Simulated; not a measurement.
# States layer by layer in Mg/Au(111)

The density of states of Mg/Au(111), projected onto the atoms of each layer (RPBE, 6 × 6 k-points in the plane). Symbols along the top name the layers, the dashed line is the Fermi level. The brightest or darkest 1 % of values share one colour.

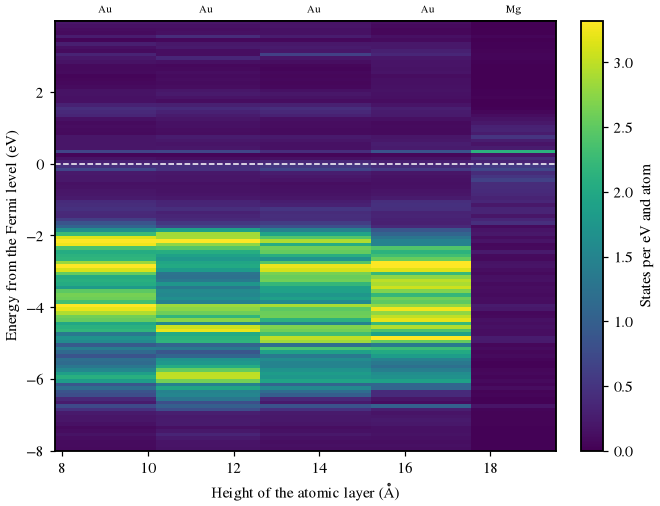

Within 1 eV of the Fermi level the Mg layer at 18.5 Å (one atom a cell, where full layers have four) has the most states, 0.48 per eV and atom, and the Au layers at 11.4 and 13.9 Å the fewest, 0.23. There is one Mg atom to 28.8 Å² of surface. Mg sits on the upper face alone, in fcc hollows; whether it would rather sit elsewhere isn't told here. The lower face is bare. Spin–orbit coupling is left out.

Values given without a source come from calculations.

Measured cost: 3.2 min on 4 threads of Arm Neoverse V1, shared host (relaxation of atoms and DOS, RPBE, MgAu16, 17 atoms, k-mesh 6×6×1, cutoff 420 eV).
